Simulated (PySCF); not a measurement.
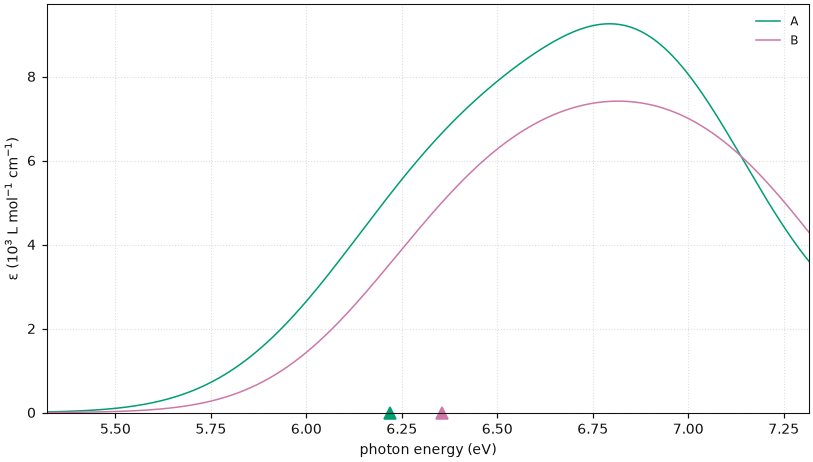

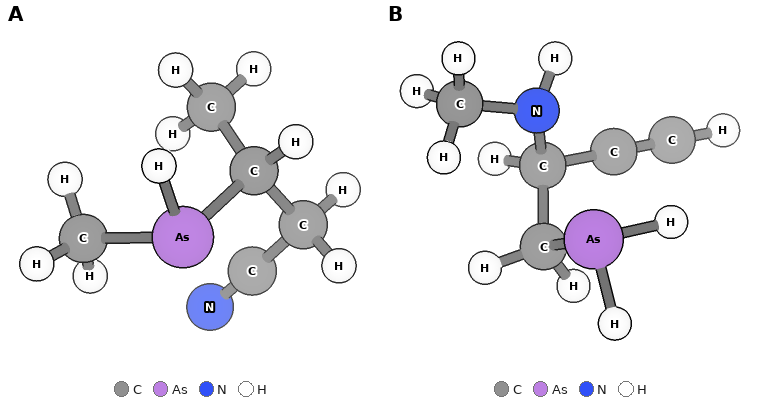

Related molecules: A is C₅H₁₀AsN, SMILES C[AsH][C@H](C)CC#N; B is C₅H₁₀AsN, SMILES C#C[C@@H](C[AsH2])NC. Vertical TDDFT absorption, ωB97X-D/def2-SVPD in PySCF 2.14.0, at a GFN2-xTB geometry (no frequency check); Gaussians of 1/e half-width 0.40 eV, triangles mark S1, and the range ends where the computed states of one molecule run out.

How does the lowest singlet move?

Answer. A: 6.22 eV (f = 0.058, mainly HOMO → LUMO (84 %)); B: 6.35 eV (f = 0.041, mainly HOMO → LUMO (66 %)). From A to B it shifts 0.13 eV to the blue.

And the brightest state of each within the range drawn?

Answer. A: S3 at 6.92 eV, f = 0.18; B: S4 at 6.79 eV, f = 0.08.

Limits of at least one run: core orbitals are frozen in the response; one conformer of a flexible molecule; the tight-binding geometry is rougher than a DFT one and adds to the error.

Cost: of two timed runs behind this (TDDFT wB97X-D/def2-SVPD; inputs of 17 atoms), the shorter took 81 s of wall time and the longer 82 s, on one thread of Arm Neoverse V1. The hosts were shared with other jobs.
